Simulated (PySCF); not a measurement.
# What a change does: NMR shielding calculation on C$_{5}$H$_{7}$O

System: C$_{5}$H$_{7}$O, charge −1, SMILES CC#CCC[O-].
Method of run 1: GIAO PBE0/pcSseg-1 NMR shielding, non-relativistic, gas phase (PySCF 2.14.0).

The geometry comes from this level: GFN2-xTB, MD frame at 250 fs, 400 K. Text and figures count atoms from 1; the logs count them from 0 in places.

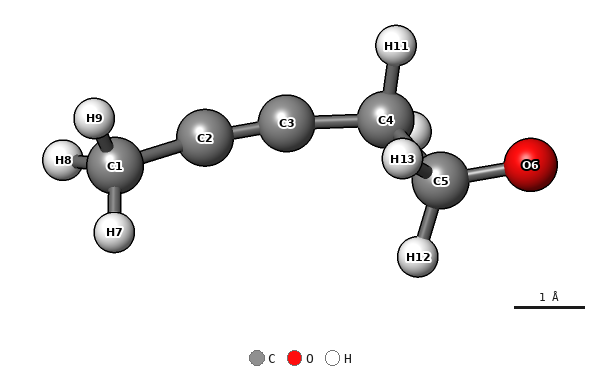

Figure 1. The input geometry (ball-and-stick view, seen at a tilt; atoms are numbered from 1 in the order of the input).

**Input, run 1**
```
{"job": {"kind": "nmr", "xc": "PBE0", "basis": "pcSseg-1", "pop": false}, "charge": -1, "multiplicity": 1}
C      2.167100    -0.376500     0.515700
C      0.845900     0.130700     0.843300
C     -0.320400     0.390600     0.796700
C     -1.736500     0.499200     0.675400
C     -2.433900    -0.479700    -0.468100
O     -3.703300    -0.215300    -0.680700
H      2.192200    -1.393400     0.087400
H      2.827400    -0.230100     1.369100
H      2.579900     0.197000    -0.260300
H     -2.215800     0.460100     1.630700
H     -1.800600     1.526500     0.251700
H     -2.172900    -1.566400    -0.197600
H     -1.775900    -0.291700    -1.314200
```

The first line tells a small driver script what to run in PySCF; the rest is the geometry in Å.

Command:
```bash
OMP_NUM_THREADS=1 python <driver script> task.json out
```

Hardware: 1 CPU thread, shared host.

**Output (run 1)**
```
coarse grid: 10856 points
cycle   1  E = -269.2572078484  dE =  7.770e-01  |g| = 9.768e-01  |ddm| = 3.511e+00
cycle   2  E = -263.8989706901  dE =  5.358e+00  |g| = 3.090e+00  |ddm| = 2.115e+01
cycle   3  E = -269.3526118190  dE = -5.454e+00  |g| = 5.870e-01  |ddm| = 2.116e+01
cycle   4  E = -269.4391014983  dE = -8.649e-02  |g| = 3.619e-01  |ddm| = 1.001e+00
cycle   5  E = -269.4561568722  dE = -1.706e-02  |g| = 2.327e-01  |ddm| = 8.058e-01
cycle   6  E = -269.4691843757  dE = -1.303e-02  |g| = 6.093e-02  |ddm| = 2.771e-01
cycle   7  E = -269.4700726618  dE = -8.883e-04  |g| = 1.283e-02  |ddm| = 6.713e-02
cycle   8  E = -269.4701121248  dE = -3.946e-05  |g| = 3.450e-03  |ddm| = 1.421e-02
cycle   9  E = -269.4701146259  dE = -2.501e-06  |g| = 5.390e-04  |ddm| = 8.102e-03
final grid: 104856 points
cycle  10  E = -269.5180575639  dE = -1.852e-05  |g| = 9.937e-03  |ddm| = 4.782e-02
cycle  11  E = -269.5180220654  dE =  3.550e-05  |g| = 1.682e-02  |ddm| = 4.173e-02
cycle  12  E = -269.5180767261  dE = -5.466e-05  |g| = 1.888e-03  |ddm| = 3.302e-02
cycle  13  E = -269.5180774836  dE = -7.575e-07  |g| = 2.296e-04  |ddm| = 3.066e-03
cycle  14  E = -269.5180774889  dE = -5.333e-09  |g| = 1.699e-04  |ddm| = 3.790e-04
cycle  15  E = -269.5180774956  dE = -6.695e-09  |g| = 4.570e-05  |ddm| = 1.954e-04
cycle  16  E = -269.5180774961  dE = -4.857e-10  |g| = 1.414e-05  |ddm| = 6.887e-05
converged SCF energy = -269.5180774961

GIAO shielding tensors (ppm)
atom      isotropic    diamagn.    paramagn.     s11        s22        s33       span
  0 C      182.953     251.348     -68.394    169.468    179.760    199.632     30.164
  1 C      113.994     271.146    -157.152     35.254     58.675    248.054    212.800
  2 C       81.291     267.673    -186.382    -13.562     -9.912    267.347    280.909
  3 C      155.228     249.785     -94.556    124.845    161.846    178.995     54.149
  4 C       94.901     237.583    -142.682     43.640     80.234    160.829    117.189
  5 O      174.968     388.632    -213.664    -14.941    215.053    324.793    339.733
  6 H       29.303      30.657      -1.354     24.021     28.015     35.873     11.853
  7 H       30.318      28.133       2.185     24.576     28.547     37.830     13.254
  8 H       30.823      32.673      -1.850     25.829     29.573     37.066     11.237
  9 H       30.727      31.565      -0.837     27.288     30.489     34.405      7.118
 10 H       29.389      30.431      -1.042     24.955     29.741     33.470      8.515
 11 H       24.976      28.180      -3.204     20.475     25.049     29.404      8.930
 12 H       25.708      30.231      -4.523     21.296     26.063     29.764      8.468
```

The input of run 2 differs as follows (lines with − go, lines with + come):
```diff
-C      2.167100    -0.376500     0.515700
-C      0.845900     0.130700     0.843300
-C     -0.320400     0.390600     0.796700
-C     -1.736500     0.499200     0.675400
-C     -2.433900    -0.479700    -0.468100
-O     -3.703300    -0.215300    -0.680700
-H      2.192200    -1.393400     0.087400
-H      2.827400    -0.230100     1.369100
-H      2.579900     0.197000    -0.260300
-H     -2.215800     0.460100     1.630700
-H     -1.800600     1.526500     0.251700
-H     -2.172900    -1.566400    -0.197600
-H     -1.775900    -0.291700    -1.314200
+C      1.472100    -1.482100     0.767700
+C      0.154200    -0.998400     1.041300
+C     -0.882000    -0.440300     0.873900
+C     -2.215800     0.129300     1.000400
+C     -2.663800     0.623800    -0.485500
+O     -3.749800     1.321400    -0.460700
+H      2.135300    -0.697100     0.401100
+H      1.512300    -2.246200    -0.101500
+H      1.881800    -2.014200     1.679600
+H     -2.887500    -0.563200     1.467600
+H     -2.339900     1.052800     1.632500
+H     -2.665300    -0.296300    -1.072900
+H     -1.803400     1.293800    -0.792800
```

Predict how the results change.

With the same method and basis, run 2 lies 3.8 kcal/mol higher. The HOMO goes from 0.53 to 0.74 eV. The LUMO goes from 4.57 to 4.35 eV. Of all shieldings, the largest change is that of C4, by −14.9 ppm. The number of SCF iterations is the same.

**Output (run 2)**
```
coarse grid: 10856 points
cycle   1  E = -269.2448085660  dE =  7.911e-01  |g| = 9.935e-01  |ddm| = 3.362e+00
cycle   2  E = -263.3732385292  dE =  5.872e+00  |g| = 3.163e+00  |ddm| = 1.726e+01
cycle   3  E = -269.3388959102  dE = -5.966e+00  |g| = 6.074e-01  |ddm| = 1.723e+01
cycle   4  E = -269.4242958594  dE = -8.540e-02  |g| = 4.131e-01  |ddm| = 1.054e+00
cycle   5  E = -269.4493984753  dE = -2.510e-02  |g| = 2.374e-01  |ddm| = 8.031e-01
cycle   6  E = -269.4632915350  dE = -1.389e-02  |g| = 6.359e-02  |ddm| = 3.375e-01
cycle   7  E = -269.4642835166  dE = -9.920e-04  |g| = 8.859e-03  |ddm| = 7.548e-02
cycle   8  E = -269.4643002779  dE = -1.676e-05  |g| = 4.126e-03  |ddm| = 1.313e-02
cycle   9  E = -269.4643038269  dE = -3.549e-06  |g| = 4.748e-04  |ddm| = 6.848e-03
final grid: 104856 points
cycle  10  E = -269.5119948657  dE = -1.789e-05  |g| = 9.105e-03  |ddm| = 3.158e-02
cycle  11  E = -269.5119682633  dE =  2.660e-05  |g| = 1.491e-02  |ddm| = 3.709e-02
cycle  12  E = -269.5120107845  dE = -4.252e-05  |g| = 1.570e-03  |ddm| = 2.817e-02
cycle  13  E = -269.5120113087  dE = -5.241e-07  |g| = 2.337e-04  |ddm| = 2.681e-03
cycle  14  E = -269.5120113126  dE = -3.927e-09  |g| = 1.930e-04  |ddm| = 4.047e-04
cycle  15  E = -269.5120113216  dE = -8.990e-09  |g| = 3.542e-05  |ddm| = 2.071e-04
cycle  16  E = -269.5120113219  dE = -2.943e-10  |g| = 1.182e-05  |ddm| = 5.970e-05
converged SCF energy = -269.5120113219

GIAO shielding tensors (ppm)
atom      isotropic    diamagn.    paramagn.     s11        s22        s33       span
  0 C      175.117     250.211     -75.095    164.626    169.859    190.865     26.239
  1 C      111.716     270.569    -158.853     36.987     45.693    252.467    215.480
  2 C       82.138     259.399    -177.262    -11.982     -0.095    258.490    270.472
  3 C      140.289     248.422    -108.133    106.326    136.696    177.844     71.518
  4 C       96.815     234.101    -137.286     54.344     75.633    160.469    106.124
  5 O      185.842     385.471    -199.629      3.421    242.842    311.263    307.843
  6 H       29.335      31.632      -2.296     24.469     28.079     35.459     10.990
  7 H       28.232      28.757      -0.525     23.491     26.796     34.409     10.918
  8 H       29.133      26.931       2.202     23.942     27.479     35.978     12.036
  9 H       30.200      30.675      -0.474     26.606     31.106     32.889      6.283
 10 H       29.549      30.409      -0.860     25.610     30.160     32.877      7.267
 11 H       25.670      28.219      -2.549     21.626     25.929     29.455      7.829
 12 H       24.258      28.846      -4.588     18.390     24.114     30.270     11.880
```

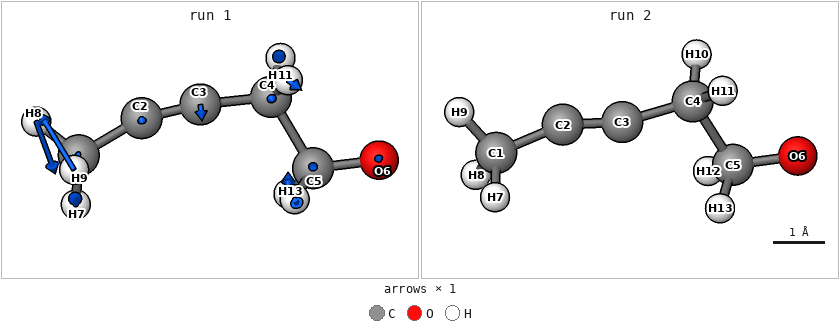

Figure 2. The two input geometries at one scale (ball-and-stick view, seen at a tilt). The blue arrows on the first give the shifts of the atoms after the best rigid fit, at true length. H9 moves most after the best rigid fit: 1.46 Å. By element the largest moves are H 1.46 Å, C 0.36 Å, O 0.17 Å. Among the contacts that change: C1–H9 1.050 → 1.132 Å, C1–H8 1.089 → 1.158 Å, C5–H12 1.150 → 1.092 Å, C5–H13 1.088 → 1.133 Å.

**The two runs side by side**

| quantity | run 1 | run 2 |
| --- | --- | --- |
| outcome | converged | converged |
| total energy (hartree) | −269.518077 | −269.512011 |
| HOMO (eV) | 0.53 | 0.74 |
| LUMO (eV) | 4.57 | 4.35 |
| shielding of C1 (ppm) | 183.0 | 175.1 |
| shielding of C2 (ppm) | 114.0 | 111.7 |
| shielding of C4 (ppm) | 155.2 | 140.3 |
| shielding of C5 (ppm) | 94.9 | 96.8 |
| shielding of O6 (ppm) | 175.0 | 185.8 |
| shielding of H8 (ppm) | 30.3 | 28.2 |
| shielding of H9 (ppm) | 30.8 | 29.1 |
| SCF iterations | 16 | 16 |
| basis functions | 137 | 137 |
| wall time (shared host) | 32 s | 29 s |

For both runs: The highest filled orbital lies above zero: either the extra electron isn't bound at this level, or the self-interaction error of the functional lifts the level.

Hardware for the timed runs behind this: one thread of Intel Xeon at 2.5 GHz. The machines were shared with other jobs.
